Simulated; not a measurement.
# Which axis? Three views of InBi

InBi in the hexagonal space group P6₃/mmc, with a = 4.148 Å and c = 7.788 Å. Cell and atoms were relaxed with LDA.

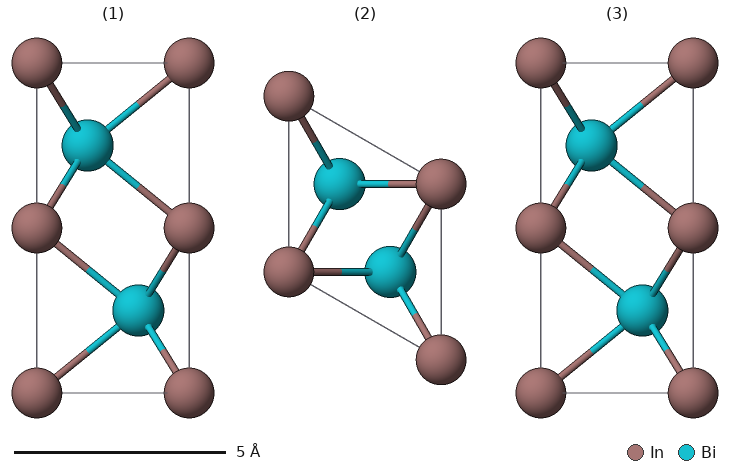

## Questions

1. Which panel looks down c?

## Answers

1. Panel (2). Down c the outline of a hexagonal cell is a rhombus with angles of 60° and 120°, 4.15 Å on a side. The other two show rectangles of 3.59 by 7.79 Å, since a and b make an angle of 120° and so one of them is seen foreshortened.

Atoms that lie behind one another merge in such a view: the 14 balls drawn show at 8 places down a, 8 places down b and 6 places down c.

The structure was constructed for the calculation and doesn't come from an experiment.

Cost of the run (cell relaxation, LDA, InBi, 4 atoms, k-mesh 12×12×6, cutoff 420 eV): 77 s of wall time on 2 threads of Arm Neoverse V2, shared host.
